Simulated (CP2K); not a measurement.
# C2H2O (ethenone) at HF-D4/ccGRB-D (core potential, ngrids 5)

What is the vertical singlet–triplet gap of C2H2O (ethenone) at HF-D4/ccGRB-D (core potential, ngrids 5)? 

Program for the calculation: CP2K 2026.2.

1 further run of the same task is left out (it didn't finish). Runs told in other sessions of the task aren't counted.

## (1) The system as given

C2H2O has 5 atoms, charge 0, and is taken as a singlet. SMILES: `C=C=O`. The coordinates come from a PBE0-D4/def2-TZVP relaxation.

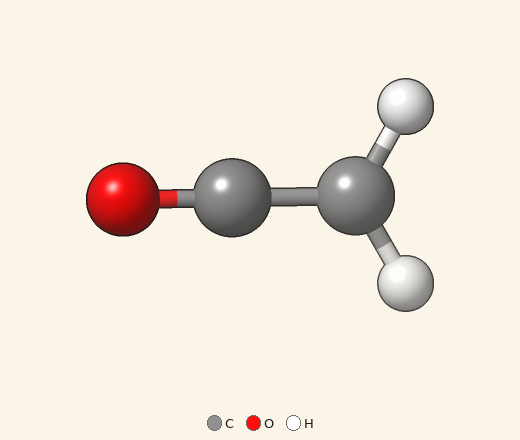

Viewed from a chosen angle; carbon grey, oxygen red, hydrogen white.

## (2) A single-point energy at HF-D4/ccGRB-D (core potential, ngrids 5)

calc.inp reads:

```
&global
    project_name calc
    run_type ENERGY
    print_level MEDIUM
&end global

&force_eval
    method QUICKSTEP
    &dft
        basis_set_file_name BASIS_ccGRB_UZH
        potential_file_name POTENTIAL_UZH
        &qs
            method GAPW
            eps_default 1.0E-10
        &end qs
        &mgrid
            cutoff 320
            rel_cutoff 60
            ngrids 5
        &end mgrid
        &poisson
            periodic NONE
            poisson_solver WAVELET
        &end poisson
        &scf
            scf_guess ATOMIC
            eps_scf 1.0E-07
            max_scf 150
            added_mos 5
            &diagonalization
                algorithm STANDARD
            &end diagonalization
            &mixing
                method DIRECT_P_MIXING
                alpha 0.4
            &end mixing
        &end scf
        &xc
            &xc_functional NONE
            &end xc_functional
            &hf
                fraction 1
                &screening
                    eps_schwarz 1.0E-09
                &end screening
                &memory
                    max_memory 1050
                &end memory
            &end hf
            &vdw_potential
                potential_type PAIR_POTENTIAL
                &pair_potential
                    type DFTD4
                    reference_functional HF
                &end pair_potential
            &end vdw_potential
        &end xc
        &print
            &moments
                periodic F
                reference COM
                max_moment 1
            &end moments
            &mo ON
                energies T
                occupation_numbers T
                ndigits 6
                &each
                    qs_scf 0
                &end each
                add_last NUMERIC
            &end mo
            &hirshfeld OFF
            &end hirshfeld
        &end print
    &end dft
    &subsys
        &cell
            abc 9.5 9.5 9.5
            periodic NONE
        &end cell
        &coord
            C     -0.361800     0.279000    -0.270700
            C      0.535300    -0.429800     0.362500
            O      1.329000    -1.057000     0.922700
            H     -1.204100    -0.217300    -0.729100
            H     -0.248500     1.351400    -0.326800
        &end coord
        &topology
            &center_coordinates
            &end center_coordinates
        &end topology
        &kind C
            basis_set ccGRB-D-q4
            potential GTH-PBE0-q4
        &end kind
        &kind O
            basis_set ccGRB-D-q6
            potential GTH-PBE0-q6
        &end kind
        &kind H
            basis_set ccGRB-D-q1
            potential GTH-PBE0-q1
        &end kind
    &end subsys
&end force_eval
```

On the command line:

```bash
$ OMP_NUM_THREADS=1 cp2k.psmp -i calc.inp -o calc.out
```

Standard output:

```text
CP2K| version string:                                       CP2K version 2026.2
[...]
 GLOBAL| Method name                                                        CP2K
[...]
 GLOBAL| Run type                                                         ENERGY
[...]
 DFT| Spin restricted Kohn-Sham (RKS) calculation                            RKS
 DFT| Multiplicity                                                             1
[...]
 DFT| Charge                                                                   0
[...]
 QS| Method:                                                                GAPW
[...]
 QS| Density cutoff [a.u.]:                                                160.0
[...]
 QS| Relative density cutoff [a.u.]:                                        30.0
[...]
                             - Atoms:                                          5
[...]
                             - Spherical basis functions:                     49
[...]
 Number of electrons:                                                         16
[...]
     1 P_Mix/Diag. 0.40E+00    1.1     0.97725108       -27.9148848966 -2.79E+01
[...]
    21 DIIS/Diag.  0.68E-07    0.4     0.00000003       -27.8644169354  2.13E-14
  *** SCF run converged in    21 steps ***
[...]
  Overlap energy of the core charge distribution:               0.00000494840248
  Self energy of the core charge distribution:                -70.51552769010640
  Core Hamiltonian energy:                                     20.68014734962463
  Hartree energy:                                              44.42320759180295
  Exchange-correlation energy:                                  0.00000000000000
  Hartree-Fock Exchange energy:                                -6.97915979999902
  Dispersion energy:                                           -0.00800424349498
[...]
                     Mulliken Population Analysis
 #  Atom  Element  Kind  Atomic population                           Net charge
       1     C        1          4.362253                             -0.362253
       2     C        1          3.621373                              0.378627
       3     O        2          6.188459                             -0.188459
       4     H        3          0.913962                              0.086038
       5     H        3          0.913953                              0.086047
 # Total charge                             16.000000                 -0.000000
[...]
  Dipole moment [Debye]
    X= -0.1096964E+01 Y=  0.8668725E+00 Z= -0.7741853E+00  Total=      1.5981739
 ENERGY| Total FORCE_EVAL ( QS ) energy [hartree]            -27.864416935353109
[...]
```

It took 9.6 s on 1 thread of Arm Neoverse V2, shared host; peak memory 0.56 GiB.

## (3) The triplet at the same level

gas.inp reads:

```
&GLOBAL
 PROJECT gas
 RUN_TYPE ENERGY
 PRINT_LEVEL MEDIUM
&END GLOBAL

&FORCE_EVAL
 METHOD QS
 &DFT
  BASIS_SET_FILE_NAME BASIS_ccGRB_UZH
  POTENTIAL_FILE_NAME POTENTIAL_UZH
  MULTIPLICITY 3
  UKS T
  &QS
   METHOD GAPW
   EPS_DEFAULT 1.0E-10
  &END QS
  # plane-wave cutoff in Ry
  &MGRID
   CUTOFF 320
   REL_CUTOFF 60
   NGRIDS 5
  &END MGRID
  # cluster boundary conditions
  &POISSON
   PERIODIC NONE
   POISSON_SOLVER WAVELET
  &END POISSON
  &SCF
   SCF_GUESS ATOMIC
   EPS_SCF 1.0E-07
   MAX_SCF 60
   ADDED_MOS 3
   &DIAGONALIZATION
    ALGORITHM STANDARD
   &END DIAGONALIZATION
   &MIXING
    METHOD DIRECT_P_MIXING
    ALPHA 0.4
   &END MIXING
  &END SCF
  &XC
   &XC_FUNCTIONAL NONE
   &END XC_FUNCTIONAL
   &HF
    FRACTION 1
    &SCREENING
     EPS_SCHWARZ 1.0E-09
    &END SCREENING
    &MEMORY
     MAX_MEMORY 1050
    &END MEMORY
   &END HF
   &VDW_POTENTIAL
    POTENTIAL_TYPE PAIR_POTENTIAL
    &PAIR_POTENTIAL
     TYPE DFTD4
     REFERENCE_FUNCTIONAL HF
    &END PAIR_POTENTIAL
   &END VDW_POTENTIAL
  &END XC
  &PRINT
   &MOMENTS
    PERIODIC F
    REFERENCE COM
    MAX_MOMENT 1
   &END MOMENTS
   &MO ON
    ENERGIES T
    OCCUPATION_NUMBERS T
    NDIGITS 6
    &EACH
     QS_SCF 0
    &END EACH
    ADD_LAST NUMERIC
   &END MO
   &HIRSHFELD OFF
   &END HIRSHFELD
  &END PRINT
 &END DFT
 &SUBSYS
  &CELL
   ABC 9.5 9.5 9.5
   PERIODIC NONE
  &END CELL
  &COORD
   C     -0.361800     0.279000    -0.270700
   C      0.535300    -0.429800     0.362500
   O      1.329000    -1.057000     0.922700
   H     -1.204100    -0.217300    -0.729100
   H     -0.248500     1.351400    -0.326800
  &END COORD
  &TOPOLOGY
   &CENTER_COORDINATES
   &END CENTER_COORDINATES
  &END TOPOLOGY
  &KIND C
   BASIS_SET ccGRB-D-q4
   POTENTIAL GTH-PBE0-q4
  &END KIND
  &KIND O
   BASIS_SET ccGRB-D-q6
   POTENTIAL GTH-PBE0-q6
  &END KIND
  &KIND H
   BASIS_SET ccGRB-D-q1
   POTENTIAL GTH-PBE0-q1
  &END KIND
 &END SUBSYS
&END FORCE_EVAL
```

On the command line:

```bash
$ OMP_NUM_THREADS=1 cp2k.psmp -i gas.inp > gas.out 2>&1
```

Standard output:

```text
CP2K| version string:                                       CP2K version 2026.2
[...]
 GLOBAL| Method name                                                        CP2K
[...]
 GLOBAL| Run type                                                         ENERGY
[...]
 DFT| Spin unrestricted (spin-polarized) Kohn-Sham calculation               UKS
 DFT| Multiplicity                                                             3
[...]
 DFT| Charge                                                                   0
[...]
 QS| Method:                                                                GAPW
[...]
 QS| Density cutoff [a.u.]:                                                160.0
[...]
 QS| Relative density cutoff [a.u.]:                                        30.0
[...]
                             - Atoms:                                          5
[...]
                             - Spherical basis functions:                     49
[...]
 Number of electrons:                                                          9
[...]
     1 P_Mix/Diag. 0.40E+00    1.1     0.61800742       -28.0231455777 -2.80E+01
[...]
    31 DIIS/Diag.  0.28E-06    0.5     0.00000007       -27.7562382429 -1.56E-13
  *** SCF run converged in    31 steps ***
[...]
  Overlap energy of the core charge distribution:               0.00000494840248
  Self energy of the core charge distribution:                -70.51552769010640
  Core Hamiltonian energy:                                     21.12033669580449
  Hartree energy:                                              44.09575269682768
  Exchange-correlation energy:                                  0.00000000000000
  Hartree-Fock Exchange energy:                                -7.08037762478159
  Dispersion energy:                                           -0.00800424349498
[...]
  Ideal and single determinant S**2 :                    2.000000       2.054847
[...]
                     Mulliken Population Analysis
 #  Atom  Element  Kind  Atomic population (alpha,beta) Net charge  Spin moment
       1     C        1         2.442294     1.582710    -0.025004     0.859584
       2     C        1         2.233172     1.687495     0.079333     0.545678
       3     O        2         3.351999     2.815997    -0.167996     0.536001
       4     H        3         0.486274     0.456902     0.056825     0.029372
       5     H        3         0.486261     0.456896     0.056843     0.029365
 # Total charge and spin        9.000000     7.000000    -0.000000     2.000000
[...]
  Dipole moment [Debye]
    X= -0.1959277E+01 Y=  0.1548016E+01 Z= -0.1382846E+01  Total=      2.8543621
 ENERGY| Total FORCE_EVAL ( QS ) energy [hartree]            -27.756238242902416
[...]
```

Run time: 18 s. Hardware: 1 thread of Arm Neoverse V2, shared host; peak memory 0.59 GiB.

## (4) What came out

At HF-D4/ccGRB-D (core potential, ngrids 5):

| quantity | value |
| --- | --- |
| singlet: total energy | -27.86442 Eh |
| singlet: dipole moment | 1.60 D |
| singlet: HOMO energy | -9.98 eV |
| singlet: LUMO energy | 3.55 eV |
| singlet: HOMO–LUMO gap | 13.52 eV |
| singlet: dispersion energy | -21.02 kJ/mol |
| triplet: total energy | -27.75624 Eh |
| triplet: dipole moment | 2.85 D |
| triplet: HOMO energy (highest over α and β) | -6.97 eV |
| triplet: LUMO energy (lowest over α and β) | 0.59 eV |
| triplet: dispersion energy | -21.02 kJ/mol |
| triplet: ⟨S²⟩ | 2.055 |
| vertical energy of the triplet above the singlet | 2.944 eV |

What this shows: At this shape the triplet lies 2.94 eV (284 kJ/mol) above the singlet.
